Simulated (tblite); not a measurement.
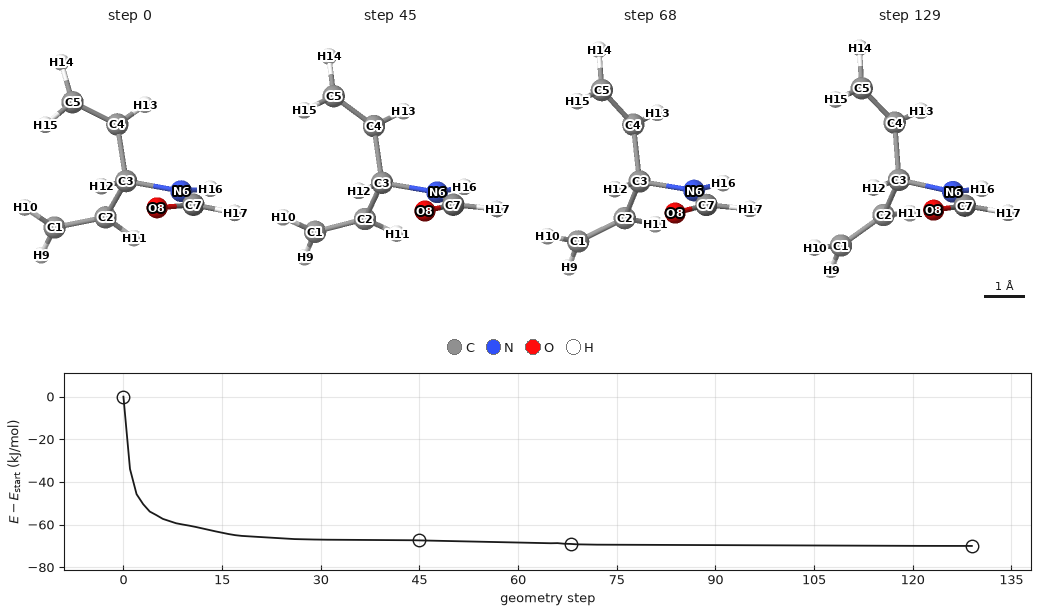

Frames of a relaxation of C6H9NO, marked on the history of the run. Style: ball-and-stick. Shown at a tilt.

Level of theory: GFN2-xTB geometry optimisation, gas phase in tblite 0.8.0. 

Question: What happens along the run?

Answer: Over 129 geometry steps the energy falls by 70.0 kJ/mol. The largest move after the best rigid fit is that of H10, 1.07 Å. By element the largest moves are H 1.07 Å, C 0.48 Å, N 0.23 Å, O 0.11 Å. Among the contacts that change: N6–C7 1.443 → 1.344 Å, C7–O8 1.277 → 1.205 Å, C1–H10 1.107 → 1.077 Å, N6–H16 1.033 → 1.008 Å. Among the angles between lasting bonds that change: C3–C4–C5 114.4° → 123.9°, N6–C7–H17 119.6° → 111.6°, C3–C4–H13 121.7° → 115.2°. Groups turn about C2–C3 by about 35°, C3–C4 by about 20°. The run took 1.1 s on 1 thread of Arm Neoverse N1, with other jobs on the host. From step 0 to 45: H15 moves most (0.37 Å), energy −67.4 kJ/mol. From step 45 to 68: H10 moves most (0.52 Å), energy −1.66 kJ/mol. From step 68 to 129: H10 moves most (0.37 Å), energy −0.94 kJ/mol.

```
step  E − E(0), kJ/mol
   0              0.00
   1            -33.92
   2            -45.72
   3            -50.39
   4            -53.86
   5            -55.52
   6            -57.31
   7            -58.35
   8            -59.34
   9            -59.94
  10            -60.47
  16            -64.42
  23            -66.24
  29            -66.97
  35            -67.14
  41            -67.24
  48            -67.61
  54            -67.99
  60            -68.33
  66            -68.66
  73            -69.40
  79            -69.48
  85            -69.52
  91            -69.58
  98            -69.73
 104            -69.81
 110            -69.86
 116            -69.92
 123            -69.96
 129            -69.98
```
